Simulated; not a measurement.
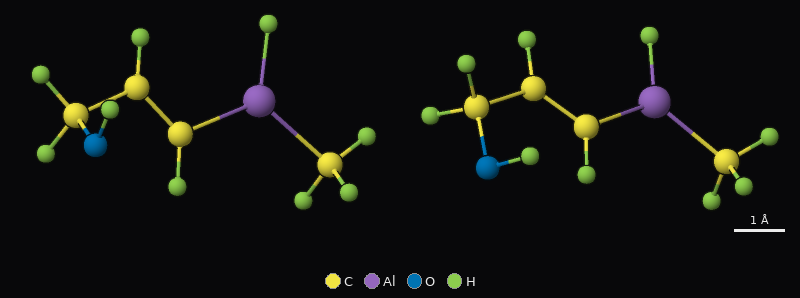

Two geometries of C4H9AlO, drawn at one scale. One is the start of a relaxation, the other its converged end. The picture is a ball-and-stick view, seen at a tilt.

Method: RKS PBE0/STO-3G. (no spin polarisation; force threshold 0.02 eV/Å; at most 40 steps)

Q: Which geometry has the lower energy?

A: The right one is the relaxed one. The run prepares the start of a later molecular dynamics calculation, from a guessed geometry. An H atom moves most after the best rigid fit: 1.12 Å. Largest moves by element: H 1.12 Å, O 0.61 Å, C 0.23 Å, Al 0.15 Å. Among the contacts that change: Al–C 2.025 → 1.907 Å, Al–C 1.993 → 1.894 Å, Al–H 1.592 → 1.499 Å, C–H 1.030 → 1.100 Å. Bond angles that change, for instance: C–C–H 124.6° → 114.5°, C–C–C 115.5° → 124.9°, H–C–H 115.1° → 107.3°. Among other motions, groups turn about C–C by about 55°. The energy falls by 25.4 kcal/mol in 23 accepted moves (25 points after the start). Largest force component: 5.1 eV/Å at the start, 0.011 eV/Å at the end. The line search rejected the trial steps at points 3, 15 of the run, counted from 0.

Limits of the set-up: STO-3G is a minimal basis, so the numbers are rough.

Cost: the PBE0/STO-3G relaxation behind this (15 atoms in its input) took 76 s on one thread of Arm Neoverse V2, with a peak memory of 0.13 GiB. Launch command: `dft run input.yaml --threads 1 --pin off --max-ram 2048MiB --backend cpu --events-out ev --progress --plain --runs-dir out`. The host was shared, and the program was a development build.
